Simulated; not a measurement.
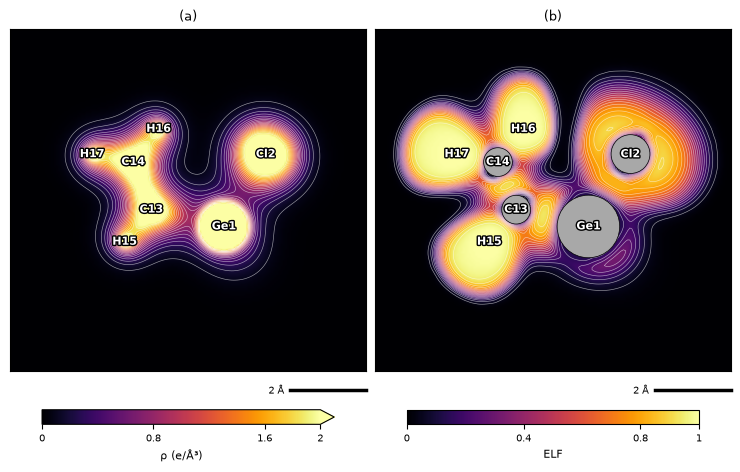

*C6H9ClGe (GeCl(vinyl)3). (a) total electron density; (b) electron localisation function on the plane of atoms H16, C14 and H17. Grey discs cover the atomic cores in the ELF map.*

Geometry: B3LYP-D4/def2-SVP.

Level of theory: RKS PBE0-D4/def2-TZVP.

```yaml
atoms:
  - { symbol: Ge, position_ang: [-0.0002, -0.0030, -0.0063] }
  - { symbol: Cl, position_ang: [0.0211, 0.0093, 2.1916] }
  - { symbol: C, position_ang: [1.8341, -0.2901, -0.5939] }
  - { symbol: C, position_ang: [2.8709, -0.4366, 0.2367] }
  - { symbol: H, position_ang: [2.0025, -0.3308, -1.6786] }
  - { symbol: H, position_ang: [2.7436, -0.4014, 1.3239] }
  - { symbol: H, position_ang: [3.8898, -0.5972, -0.1343] }
  - { symbol: C, position_ang: [-0.6797, 1.7295, -0.5802] }
  - { symbol: C, position_ang: [-1.0406, 2.7059, 0.2581] }
  - { symbol: H, position_ang: [-0.7621, 1.8910, -1.6636] }
  - { symbol: H, position_ang: [-0.9734, 2.5827, 1.3442] }
  - { symbol: H, position_ang: [-1.4185, 3.6685, -0.1054] }
  - { symbol: C, position_ang: [-1.1716, -1.4573, -0.5589] }
  - { symbol: C, position_ang: [-1.8243, -2.2558, 0.2913] }
  - { symbol: H, position_ang: [-1.2874, -1.6118, -1.6402] }
  - { symbol: H, position_ang: [-1.7319, -2.1358, 1.3760] }
  - { symbol: H, position_ang: [-2.4723, -3.0670, -0.0604] }
```

> What does the map show?

- The plane passes through Ge, Cl, C and H nuclei.
- C–C (1.34 Å): ρ is about 2.3 e/Å³ halfway; the ELF peaks at about 0.90 between the atoms (a short, multiple covalent bond).
- C–Ge (1.95 Å): the density is about 0.89 e/Å³ at the midpoint; the ELF peaks at about 0.95 in the valence shell of C, 0.7 Å from its nucleus, and is about 0.70 at the midpoint.
- Ge–Cl (2.20 Å): ρ at the midpoint is about 0.71 e/Å³; the ELF peaks at about 0.85 in the valence shell of Cl, 0.9 Å from its nucleus, and is about 0.70 at the midpoint.
- C–H (1.10 Å): ρ at the midpoint is about 2 e/Å³; the ELF climbs to about 1 towards the hydrogen, as it does in any bond to H: an ordinary covalent bond to hydrogen.
- The ELF also peaks beside Cl2, away from the bonds: lone-pair regions.

Timing: the PBE0-D4/def2-TZVP single point behind this (17 atoms in its input) needed 26 s of wall time on 4 threads of Intel Xeon at 2.5 GHz. Command: `dft run in.yaml --threads 4 --pin off --events-out ev --progress --plain --max-ram 4787MiB`. The host was shared, and the program was a development build.
